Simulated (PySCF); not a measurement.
# Core-level calculation of CH6O3Si2

The run: core-level calculation of CH6O3Si2, SMILES O=C(O)[SiH2]O[SiH3]. Method and program: delta-SCF UKS HF, pcX-2 on the ionised atom, pcseg-1 elsewhere, spin-free X2C (PySCF 2.14.0).

The run did not end well. Figures and captions count atoms from 1; the log counts them from 0 in places.

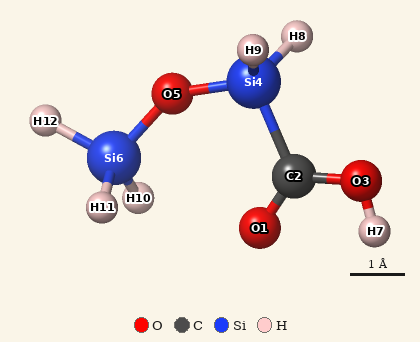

The structure as given in the input (ball-and-stick view, seen at a tilt; atoms are numbered from 1 in the order of the input). Bond lengths as drawn: C–O 1.21 to 1.34 Å, C–Si 1.92 Å, H–O 0.97 Å, H–Si 1.49 Å and O–Si 1.64 to 1.67 Å.

**The input**
```
{"job": {"kind": "xps", "xc": "HF"}, "charge": 0, "multiplicity": 1}
O      0.981683     0.273630    -1.327172
C      1.481693     0.088571    -0.243721
O      2.802584     0.050930    -0.052444
Si     0.390582    -0.172983     1.320358
O     -1.152346    -0.078873     0.765752
Si    -2.040847     0.033223    -0.646820
H      3.225493     0.193533    -0.918333
H      0.674142     0.902279     2.309464
H      0.686450    -1.509089     1.907749
H     -1.847348     1.361172    -1.292548
H     -1.693864    -1.071135    -1.584850
H     -3.470392    -0.105018    -0.243319
```

The first line tells a small driver script what to run in PySCF; the rest is the geometry in Å.

Hardware: 1 CPU thread, shared host.

Launched with:
```bash
OMP_NUM_THREADS=1 python <driver script> task.json out
```

**The program's output**
```
ground state, core basis on atom 0 (O), 153 functions
  cycle   1  E = -844.91493442  |g| = 9.20e-01
  cycle   2  E = -845.02631512  |g| = 6.80e-01
  cycle   3  E = -845.10718584  |g| = 8.32e-02
  cycle   4  E = -845.10940350  |g| = 3.88e-02
  cycle   5  E = -845.10979963  |g| = 9.56e-03
  cycle   6  E = -845.10985781  |g| = 4.58e-03
  cycle   7  E = -845.10987293  |g| = 1.89e-03
  cycle   8  E = -845.10987529  |g| = 7.08e-04
  cycle   9  E = -845.10987555  |g| = 1.88e-04
  E(ground) = -845.10987555 Eh
hole in O 1s of atom 0
  cycle   1  E = -824.52874810  |g| = 2.20e+00
[... 292 cycles left out ...]
  cycle   9  E = -777.22773149  |g| = 3.13e-04
  E(ion) = -777.22773149 Eh   <S^2> = 0.7543   hole on atom = 1.000   binding energy = 1848.413 eV
hole in Si 2p of atom 5
  cycle   1  E = -840.90844888  |g| = 1.20e+00
  cycle   2  E = -841.19235793  |g| = 3.76e-01
  cycle   3  E = -841.21511911  |g| = 3.68e-02
  cycle   4  E = -841.21556015  |g| = 2.09e-02
  cycle   5  E = -841.21575104  |g| = 6.10e-03
  cycle   6  E = -841.21579360  |g| = 3.19e-03
  cycle   7  E = -841.21581145  |g| = 1.57e-03
  cycle   8  E = -841.21581516  |g| = 7.17e-04
  cycle   9  E = -841.21581595  |g| = 2.27e-04
  E(ion) = -841.21581595 Eh   <S^2> = 0.7564   hole on atom = 1.002   binding energy = 107.209 eV
  2p3/2 = 106.995 eV   2p1/2 = 107.590 eV
```

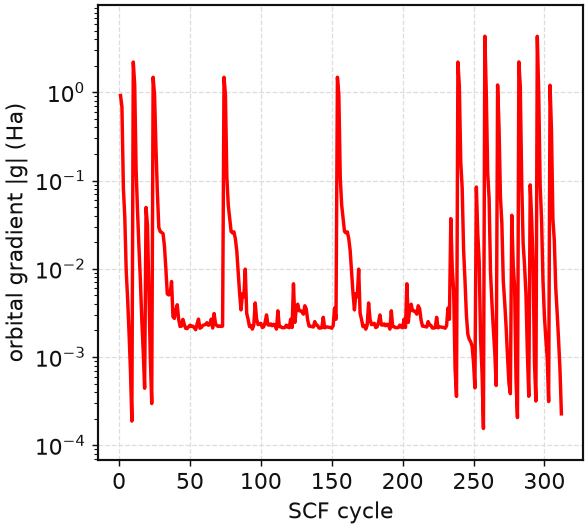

Convergence of the self-consistent field: orbital gradient |g| against the SCF cycle. All cycles printed in the log are drawn one after another.

**Outcome**

```json
{"quantity": "outcome", "value": "not converged"}
{"quantity": "wall time", "value": "78 s"}
{"quantity": "peak memory", "value": "0.62 GiB"}
```

**What went wrong**

The run did not converge. At least one of its steps failed, so the values that rest on that step are not results. The core-hole state is spin-contaminated. Checks after the run noted: C1s on atom 1: valence filled by overlap, may be an excited ion; C1s on atom 1: not converged or hole moved.

Hardware: one thread of Arm Neoverse V2. The machine was shared with other jobs.
